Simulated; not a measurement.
## Nudged elastic band, with input and output: SiPH₆OF

SiPH₆OF, computed with RKS PBE0-D4/6-31G*.

It belongs to a series of runs on one base structure; here: band between the two ends.

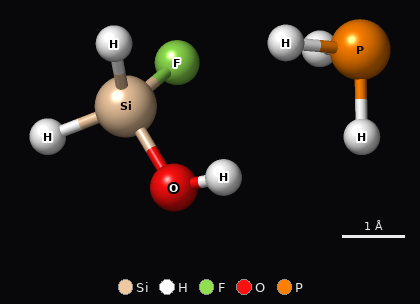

The structure as given in the input (ball-and-stick view, seen at a tilt). Bond lengths as drawn: F–Si 1.61 Å, H–O 0.97 Å, H–P 1.42 Å, H–Si 1.48 to 1.49 Å and O–Si 1.64 Å.

## Input
```yaml
crystal:
  periodic: [false, false, false]
  atoms:
    - { symbol: Si, position_ang: [-0.249983, 0.427185, -0.133799] }
    - { symbol: H, position_ang: [-0.084384, 0.707055, 1.317553] }
    - { symbol: F, position_ang: [1.234045, 0.356182, -0.751532] }
    - { symbol: H, position_ang: [-1.011627, 1.478305, -0.841021] }
    - { symbol: O, position_ang: [-1.068429, -0.974648, -0.393919] }
    - { symbol: H, position_ang: [-0.757817, -1.748442, 0.092308] }
    - { symbol: P, position_ang: [1.795624, -2.856848, 1.376508] }
    - { symbol: H, position_ang: [0.740328, -3.502826, 0.669654] }
    - { symbol: H, position_ang: [2.038398, -1.912056, 0.344467] }
    - { symbol: H, position_ang: [0.917443, -1.991407, 2.08888] }
basis:
  gaussian: { orbitals: "6-31G*" }
hamiltonian:
  xc: pbe0
  dispersion: d4
neb:
  order_check: false
  images: 7
  f_tol: 0.05
  max_iterations: 58
  final_atoms:
    - { symbol: Si, position_ang: [0.27877822, -0.405957, -0.43031653] }
    - { symbol: H, position_ang: [-0.0800992, -0.0383878, 2.99065652] }
    - { symbol: F, position_ang: [1.07123735, 0.23595921, -1.67740141] }
    - { symbol: H, position_ang: [-0.15855876, 0.67960737, 0.47380151] }
    - { symbol: O, position_ang: [-1.11666107, -1.11891158, -0.94164515] }
    - { symbol: H, position_ang: [-1.03151735, -1.92095082, -1.47094511] }
    - { symbol: P, position_ang: [1.75895933, -1.77215053, 0.57274497] }
    - { symbol: H, position_ang: [0.76983953, -2.53554803, 1.25284896] }
    - { symbol: H, position_ang: [1.85078539, -2.67393262, -0.5259752] }
    - { symbol: H, position_ang: [0.21083457, -0.46722819, 3.52533044] }
  initial_path:
    images:
      - { positions_ang: [[-0.249983, 0.427185, -0.133799], [-0.084384, 0.707055, 1.317553], [1.234045, 0.356182, -0.751532], [-1.011627, 1.478305, -0.841021], [-1.068429, -0.974648, -0.393919], [-0.757817, -1.748442, 0.092308], [1.795624, -2.856848, 1.376508], [0.740328, -3.502826, 0.669654], [2.038398, -1.912056, 0.344467], [0.917443, -1.991407, 2.08888]] }
      - { positions_ang: [[-0.19150796, 0.31878603, -0.10071808], [-0.06825434, 0.52900588, 1.44029482], [1.29658537, 0.27177355, -0.6956137], [-0.93941838, 1.40194375, -0.75326086], [-0.99705716, -1.07870481, -0.43581632], [-0.87616893, -1.77721823, 0.12177806], [1.67414269, -2.62996456, 1.22854596], [0.68862636, -3.41021522, 0.6684823], [2.14974575, -1.95216201, 0.25724972], [0.81690459, -1.69074438, 2.0381571]] }
      - { positions_ang: [[-0.13303292, 0.21038705, -0.06763716], [-0.05212468, 0.35095676, 1.56303664], [1.35912575, 0.18736509, -0.6396954], [-0.86720977, 1.3255825, -0.66550072], [-0.92568531, -1.18276162, -0.47771365], [-0.99452085, -1.80599446, 0.15124813], [1.55266139, -2.40308112, 1.08058391], [0.63692472, -3.31760444, 0.6673106], [2.26109349, -1.99226801, 0.17003245], [0.71636619, -1.39008175, 1.9874342]] }
      - { positions_ang: [[-0.07455788, 0.10198808, -0.03455624], [-0.03599502, 0.17290763, 1.68577846], [1.42166612, 0.10295664, -0.5837771], [-0.79500115, 1.24922125, -0.57774058], [-0.85431347, -1.28681843, -0.51961097], [-1.11287278, -1.83477069, 0.18071819], [1.43118008, -2.17619768, 0.93262187], [0.58522308, -3.22499366, 0.6661389], [2.37244124, -2.03237402, 0.08281517], [0.61582778, -1.08941913, 1.93671131]] }
      - { positions_ang: [[-0.01608283, -0.00641089, -0.00147532], [-0.01986537, -0.00514149, 1.80852028], [1.4842065, 0.01854819, -0.5278588], [-0.72279254, 1.17285999, -0.48998044], [-0.78294163, -1.39087524, -0.56150829], [-1.2312247, -1.86354692, 0.21018826], [1.30969877, -1.94931424, 0.78465982], [0.53352143, -3.13238288, 0.6649672], [2.48378898, -2.07248003, -0.00440211], [0.51528938, -0.7887565, 1.88598841]] }
      - { positions_ang: [[0.05763243, -0.10629742, -0.10868562], [-0.03492383, -0.01345307, 2.10405434], [1.38096421, 0.07290094, -0.81524446], [-0.58173409, 1.04954684, -0.24903496], [-0.86637149, -1.32288432, -0.65654251], [-1.18129786, -1.8778979, -0.21009508], [1.42201391, -1.90502331, 0.73168111], [0.59260096, -2.98317416, 0.81193764], [2.32553808, -2.22284317, -0.13479538], [0.43917568, -0.70837442, 2.29582392]] }
      - { positions_ang: [[0.13134769, -0.20618395, -0.21589592], [-0.04998228, -0.02176465, 2.3995884], [1.27772192, 0.1272537, -1.10263011], [-0.44067565, 0.92623368, -0.00808947], [-0.94980135, -1.25489341, -0.75157672], [-1.13137103, -1.89224887, -0.63037842], [1.53432905, -1.86073238, 0.67870239], [0.65168048, -2.83396545, 0.95890808], [2.16728718, -2.37320632, -0.26518865], [0.36306197, -0.62799235, 2.70565942]] }
      - { positions_ang: [[0.20506296, -0.30607047, -0.32310622], [-0.06504074, -0.03007622, 2.69512246], [1.17447963, 0.18160645, -1.39001576], [-0.29961721, 0.80292052, 0.23285602], [-1.03323121, -1.1869025, -0.84661094], [-1.08144419, -1.90659985, -1.05066177], [1.64664419, -1.81644145, 0.62572368], [0.71076001, -2.68475674, 1.10587852], [2.00903628, -2.52356947, -0.39558193], [0.28694827, -0.54761027, 3.11549493]] }
      - { positions_ang: [[0.27877822, -0.405957, -0.43031653], [-0.0800992, -0.0383878, 2.99065652], [1.07123735, 0.23595921, -1.67740141], [-0.15855876, 0.67960737, 0.47380151], [-1.11666107, -1.11891158, -0.94164515], [-1.03151735, -1.92095082, -1.47094511], [1.75895933, -1.77215053, 0.57274497], [0.76983953, -2.53554803, 1.25284896], [1.85078539, -2.67393262, -0.5259752], [0.21083457, -0.46722819, 3.52533044]] }
```

Hardware: 1 thread of Arm Neoverse V1, 24 GiB of memory available, shared host.

Launch command:
```bash
dft run input.yaml --threads 1 --pin off --max-ram 2048MiB --backend cpu --events-out ev --progress --plain --runs-dir out
```

## The program's output
```
Engine: dft, aarch64-unknown-linux-gnu
Functional definition: PBE0
  parameter a = 0.25
  parameter kappa = 0.804
  parameter beta = 0.06672455060314922
  exchange = (1 - a)*pbe_x(kappa = kappa, mu = beta*pi^2/3) + a*exact_x
  correlation = pbe_c(beta = beta)
827 factors; integrals over basis functions are off by at most 5.9e-4 eV
mean field evaluation 1: about -22012.8825 eV, gradient 5.1e1 eV
mean field evaluation 2: about -22007.2394 eV, gradient 7.6e1 eV
mean field evaluation 4: about -22017.1320 eV, gradient 2.8e0 eV
mean field evaluation 8: about -22017.1636 eV, gradient 9.5e-2 eV
mean field evaluation 16: about -22017.1636 eV, gradient 2.3e-5 eV
mean field -22017.16363323 eV, -809.1158397517 hartree, gradient 2.3e-5 eV, S^2 0.000000; 0 other end points of the search recorded, 0 dependent functions left out
the calculation of the forces begins
reference -22017.16366271 eV, -809.1158408352 hartree; 26, 26 occupied and 54, 54 virtual orbitals, 827 factors
828 factors; integrals over basis functions are off by at most 9.0e-4 eV
mean field -22017.14208685 eV, -809.1150479370 hartree, gradient 4.5e-5 eV, S^2 0.000000; 0 other end points of the search recorded, 0 dependent functions left out
[... from here on the field's lines of each further geometry are left out, up to the last ...]
NEB iter   1: max|band force component| = 4.474e1 eV/Å  barrier→ = 7.5973 eV  barrier← = 7.5942 eV  Δτ_max = 0.2000 Å  (228 SCF iters)
NEB iter   2: max|band force component| = 3.869e0 eV/Å  barrier→ = 3.8819 eV  barrier← = 3.8787 eV  Δτ_max = 0.2000 Å  (209 SCF iters)
NEB iter   3: max|band force component| = 2.587e0 eV/Å  barrier→ = 3.2243 eV  barrier← = 3.2211 eV  Δτ_max = 0.2000 Å  (191 SCF iters)
NEB iter   4: max|band force component| = 1.499e0 eV/Å  barrier→ = 2.4494 eV  barrier← = 2.4463 eV  Δτ_max = 0.1953 Å  (197 SCF iters)
NEB iter   5: max|band force component| = 1.950e0 eV/Å  barrier→ = 2.3149 eV  barrier← = 2.3118 eV  Δτ_max = 0.1001 Å  (190 SCF iters)
NEB iter   6: max|band force component| = 1.387e0 eV/Å  barrier→ = 2.2083 eV  barrier← = 2.2051 eV  Δτ_max = 0.0994 Å  (196 SCF iters)
NEB iter   7: max|band force component| = 1.267e0 eV/Å  barrier→ = 2.0862 eV  barrier← = 2.0830 eV  CI = image 4  Δτ_max = 0.1996 Å  (194 SCF iters)
NEB iter   8: max|band force component| = 1.490e0 eV/Å  barrier→ = 2.6873 eV  barrier← = 2.6842 eV  CI = image 4  Δτ_max = 0.1015 Å  (193 SCF iters)
NEB iter   9: max|band force component| = 1.265e0 eV/Å  barrier→ = 2.8288 eV  barrier← = 2.8256 eV  CI = image 4  Δτ_max = 0.2000 Å  (196 SCF iters)
NEB iter  10: max|band force component| = 1.884e0 eV/Å  barrier→ = 3.1116 eV  barrier← = 3.1084 eV  CI = image 4  Δτ_max = 0.1007 Å  (193 SCF iters)
NEB iter  11: max|band force component| = 1.321e0 eV/Å  barrier→ = 3.0117 eV  barrier← = 3.0085 eV  CI = image 4  Δτ_max = 0.2000 Å  (192 SCF iters)
NEB iter  12: max|band force component| = 2.990e-1 eV/Å  barrier→ = 2.8968 eV  barrier← = 2.8936 eV  CI = image 4  Δτ_max = 0.2000 Å  (194 SCF iters)
NEB iter  13: max|band force component| = 1.543e-1 eV/Å  barrier→ = 2.8474 eV  barrier← = 2.8442 eV  CI = image 4  Δτ_max = 0.0626 Å  (198 SCF iters)
NEB iter  14: max|band force component| = 1.729e-1 eV/Å  barrier→ = 2.8407 eV  barrier← = 2.8375 eV  CI = image 4  Δτ_max = 0.0313 Å  (195 SCF iters)
NEB iter  15: max|band force component| = 1.315e-1 eV/Å  barrier→ = 2.8368 eV  barrier← = 2.8337 eV  CI = image 4  Δτ_max = 0.0313 Å  (194 SCF iters)
NEB iter  16: max|band force component| = 1.215e-1 eV/Å  barrier→ = 2.8347 eV  barrier← = 2.8316 eV  CI = image 4  Δτ_max = 0.0311 Å  (197 SCF iters)
NEB iter  17: max|band force component| = 6.269e-2 eV/Å  barrier→ = 2.8342 eV  barrier← = 2.8311 eV  CI = image 4  Δτ_max = 0.0194 Å  (186 SCF iters)
NEB iter  18: max|band force component| = 7.125e-2 eV/Å  barrier→ = 2.8335 eV  barrier← = 2.8304 eV  CI = image 4  Δτ_max = 0.0097 Å  (156 SCF iters)
the calculation of the forces begins
reference -22017.09730557 eV, -809.1134022553 hartree; 26, 26 occupied and 54, 54 virtual orbitals, 828 factors
827 factors; integrals over basis functions are off by at most 7.3e-4 eV
mean field evaluation 1120: about -22014.2988 eV, gradient 1.6e-2 eV
mean field -22014.29877000 eV, -809.0105579698 hartree, gradient 1.7e-5 eV, S^2 0.000000; 1 other end points of the search recorded, 0 dependent functions left out
the calculation of the forces begins
reference -22014.29879720 eV, -809.0105589695 hartree; 26, 26 occupied and 54, 54 virtual orbitals, 827 factors
NEB iter  19: max|band force component| = 3.694e-2 eV/Å  barrier→ = 2.8333 eV  barrier← = 2.8301 eV  CI = image 4  Δτ_max = 0.0000 Å  (340 SCF iters)
```

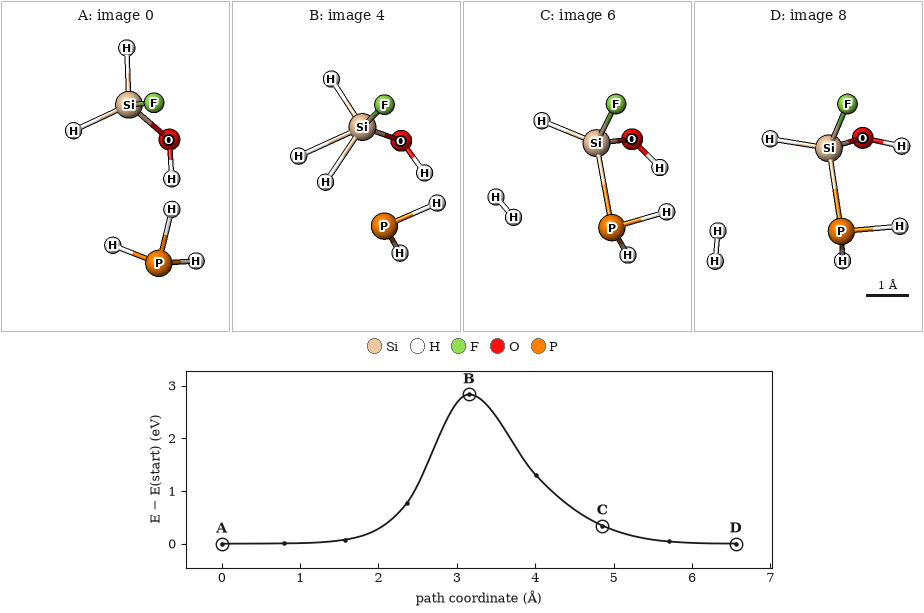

Images of the last band (counted from 0; ball-and-stick, seen at a tilt) above the energy along the path; the line is a cubic interpolation that uses the forces. The highest image is number 4, 2.833 eV above the start and 2.830 eV above the end (the climbing image); the end lies 0.003 eV above the start. The path is 6.56 Å long. The band converged in 19 iterations.

```
Total energy: -22014.47710699 eV, -809.0171117334 hartree
Atom 0 at     0.035050    -0.137599     0.080726 Å, force    -0.016935    -0.009262    -0.002738 eV/Å
Atom 1 at     0.036823     0.213534     1.748977 Å, force    -0.002818     0.005153     0.017753 eV/Å
Atom 2 at     1.413126     0.298291    -0.611865 Å, force     0.019464     0.001548    -0.004965 eV/Å
Atom 3 at    -0.772871     1.096159    -0.020016 Å, force    -0.004153     0.002226    -0.000558 eV/Å
Atom 4 at    -1.026338    -1.222209    -0.534014 Å, force     0.019919     0.001178     0.018383 eV/Å
Atom 5 at    -0.718535    -2.139018    -0.526834 Å, force    -0.013963    -0.010068    -0.017834 eV/Å
Atom 6 at     1.553630    -2.105604     1.112784 Å, force     0.002344    -0.004844    -0.015084 eV/Å
Atom 7 at     0.538579    -3.104811     1.145431 Å, force     0.003289     0.008959     0.000447 eV/Å
Atom 8 at     1.921573    -2.335045    -0.238290 Å, force    -0.004486    -0.000892     0.010684 eV/Å
Atom 9 at     0.572562    -0.581199     1.612199 Å, force    -0.002661     0.006001    -0.006087 eV/Å
Dipole moment:    -0.277116    -0.103482     0.045026 e Å
this run last wrote the band of iteration 19 to [file]
```

## The last band as extended XYZ (Å, eV, eV/Å)
```
10
Properties=species:S:1:pos:R:3:forces:R:3 image=0 energy=-22017.31036
Si   -0.2500    0.4272   -0.1338   -0.0189   0.0011   0.0064
H    -0.0844    0.7071    1.3176    0.0022   0.0001  -0.0004
F     1.2340    0.3562   -0.7515    0.0164   0.0001  -0.0071
H    -1.0116    1.4783   -0.8410    0.0007  -0.0024  -0.0002
O    -1.0684   -0.9746   -0.3939   -0.0001   0.0053  -0.0022
H    -0.7578   -1.7484    0.0923    0.0000  -0.0030   0.0028
P     1.7956   -2.8568    1.3765   -0.0135  -0.0008  -0.0013
H     0.7403   -3.5028    0.6697    0.0097   0.0068   0.0077
H     2.0384   -1.9121    0.3445   -0.0007   0.0018   0.0008
H     0.9174   -1.9914    2.0889    0.0043  -0.0089  -0.0065
10
Properties=species:S:1:pos:R:3:forces:R:3 image=1 energy=-22017.30470
Si   -0.2688    0.4003   -0.0947    0.0005   0.0061  -0.0011
H    -0.1933    0.5263    1.3855   -0.0017   0.0051  -0.0023
F     1.2467    0.4584   -0.6313   -0.0011   0.0030  -0.0020
H    -1.0435    1.4898   -0.7251   -0.0017   0.0011  -0.0050
O    -1.0044   -0.9972   -0.5509   -0.0018   0.0008  -0.0002
H    -0.6814   -1.8064   -0.1356   -0.0005  -0.0005   0.0063
P     1.8073   -2.8150    1.3684    0.0015  -0.0047   0.0008
H     0.5660   -3.4259    1.0269    0.0019  -0.0049  -0.0033
H     1.9357   -2.1449    0.1224    0.0011   0.0024   0.0013
H     1.1893   -1.7028    2.0035    0.0017  -0.0084   0.0056
10
Properties=species:S:1:pos:R:3:forces:R:3 image=2 energy=-22017.23308
Si   -0.2356    0.2760   -0.0034   -0.0437   0.0598  -0.0329
H    -0.1477    0.3080    1.4812   -0.0405   0.0160  -0.0321
F     1.2740    0.3495   -0.5555   -0.0367   0.0391   0.0031
H    -0.9975    1.4300   -0.5135   -0.0462   0.0508  -0.0823
O    -1.0062   -1.0584   -0.5763   -0.0159   0.0333  -0.0174
H    -0.6516   -1.9238   -0.3388    0.0123   0.0519   0.0475
P     1.7673   -2.5768    1.3671    0.0452  -0.1053   0.0205
H     0.5059   -3.2256    1.2317    0.0088  -0.0414   0.0070
H     1.8687   -2.2697   -0.0169    0.0079  -0.0044   0.0277
H     1.1763   -1.3265    1.6935    0.1088  -0.0998   0.0589
10
Properties=species:S:1:pos:R:3:forces:R:3 image=3 energy=-22016.53185
Si   -0.1105    0.0982    0.0939   -0.4310   0.6407   0.0654
H    -0.0197    0.2539    1.5932   -0.1669   0.0427  -0.3877
F     1.3544    0.2434   -0.5656   -0.2169  -0.0839   0.1589
H    -0.8790    1.2771   -0.2472   -0.3661   0.4682  -0.5395
O    -0.9861   -1.1612   -0.5045    0.1247   0.1551   0.1022
H    -0.6829   -2.0762   -0.4719    0.1101   0.1657   0.1187
P     1.6501   -2.2637    1.2842    0.2893  -0.3966   0.4200
H     0.5053   -3.1047    1.2075   -0.0103  -0.0178   0.0972
H     1.8451   -2.2474   -0.1302   -0.1753   0.3098   0.2336
H     0.8769   -1.0369    1.5097    0.8424  -1.2840  -0.2687
10
Properties=species:S:1:pos:R:3:forces:R:3 image=4 energy=-22014.47708
Si    0.0350   -0.1376    0.0807   -0.0169  -0.0093  -0.0027
H     0.0368    0.2135    1.7490   -0.0028   0.0052   0.0178
F     1.4131    0.2983   -0.6119    0.0195   0.0015  -0.0050
H    -0.7729    1.0962   -0.0200   -0.0042   0.0022  -0.0006
O    -1.0263   -1.2222   -0.5340    0.0199   0.0012   0.0184
H    -0.7185   -2.1390   -0.5268   -0.0140  -0.0101  -0.0178
P     1.5536   -2.1056    1.1128    0.0023  -0.0048  -0.0151
H     0.5386   -3.1048    1.1454    0.0033   0.0090   0.0004
H     1.9216   -2.3350   -0.2383   -0.0045  -0.0009   0.0107
H     0.5726   -0.5812    1.6122   -0.0027   0.0060  -0.0061
10
Properties=species:S:1:pos:R:3:forces:R:3 image=5 energy=-22016.00398
Si    0.1602   -0.3194   -0.0455    0.2489  -0.3746  -0.3347
H     0.0223    0.2207    2.1250   -0.0782   0.1184   0.6539
F     1.3972    0.3247   -0.8538   -0.0093  -0.0156  -0.5384
H    -0.6222    0.9247    0.2394    0.3012  -0.3639   0.3439
O    -1.0535   -1.2201   -0.7028    0.0094  -0.0659  -0.3423
H    -0.8153   -2.1555   -0.6737   -0.1816  -0.0934  -0.2519
P     1.5060   -1.9859    0.9312   -0.1086   0.2806  -0.2524
H     0.5421   -3.0362    1.0574   -0.0134   0.1851  -0.0206
H     1.9477   -2.3920   -0.3514    0.0693  -0.1562  -0.0844
H     0.4691   -0.3785    2.0434   -0.2377   0.4854   0.8271
10
Properties=species:S:1:pos:R:3:forces:R:3 image=6 energy=-22016.96533
Si    0.2068   -0.3784   -0.1870    0.0403  -0.0736  -0.1293
H    -0.0332    0.1910    2.5108   -0.0605   0.0277   0.2732
F     1.2663    0.2916   -1.1967   -0.0819  -0.0644  -0.3076
H    -0.4400    0.7808    0.4647    0.1451  -0.1195   0.1213
O    -1.0582   -1.1880   -0.8663   -0.0077   0.0098  -0.1489
H    -0.9165   -2.1402   -0.9220   -0.0556  -0.0130  -0.1826
P     1.5407   -1.9016    0.8509    0.0304   0.0732  -0.0208
H     0.5523   -2.9162    1.0223   -0.0101   0.1209   0.0357
H     1.9685   -2.3977   -0.4123    0.0225  -0.0249   0.0079
H     0.4669   -0.3587    2.5046   -0.0226   0.0638   0.3512
10
Properties=species:S:1:pos:R:3:forces:R:3 image=7 energy=-22017.26866
Si    0.2287   -0.4078   -0.3170    0.0000  -0.0060  -0.0318
H    -0.1175    0.0859    2.8745   -0.0121  -0.0070   0.0468
F     1.1363    0.2509   -1.4725   -0.0193  -0.0144  -0.0431
H    -0.2941    0.6896    0.5219    0.0220  -0.0126   0.0008
O    -1.1077   -1.1472   -0.9369    0.0017  -0.0015  -0.0061
H    -0.9763   -2.0353   -1.2892   -0.0146   0.0109  -0.0544
P     1.6211   -1.8236    0.7524    0.0153   0.0143  -0.0099
H     0.6135   -2.7685    1.0948    0.0067   0.0278   0.0203
H     1.9894   -2.4931   -0.4483    0.0032  -0.0191   0.0008
H     0.4602   -0.3684    2.9894   -0.0029   0.0076   0.0765
10
Properties=species:S:1:pos:R:3:forces:R:3 image=8 energy=-22017.30718
Si    0.2788   -0.4060   -0.4303   -0.0030  -0.0009  -0.0123
H    -0.0801   -0.0384    2.9907    0.0116  -0.0180   0.0229
F     1.0712    0.2360   -1.6774   -0.0063  -0.0050   0.0122
H    -0.1586    0.6796    0.4738    0.0019  -0.0021  -0.0006
O    -1.1167   -1.1189   -0.9416    0.0026  -0.0012  -0.0053
H    -1.0315   -1.9210   -1.4709    0.0003   0.0061   0.0044
P     1.7590   -1.7722    0.5727   -0.0006  -0.0112   0.0029
H     0.7698   -2.5355    1.2528    0.0068   0.0082  -0.0072
H     1.8508   -2.6739   -0.5260   -0.0023   0.0056   0.0058
H     0.2108   -0.4672    3.5253   -0.0111   0.0185  -0.0227
```

## Key numbers

```tsv
quantity	value
outcome	converged
highest image above the start	2.833 eV
highest image above the end	2.830 eV
wall time	8.4 min
peak memory	0.16 GiB
```

Whether the highest image is a saddle point, and of what order, was not checked.
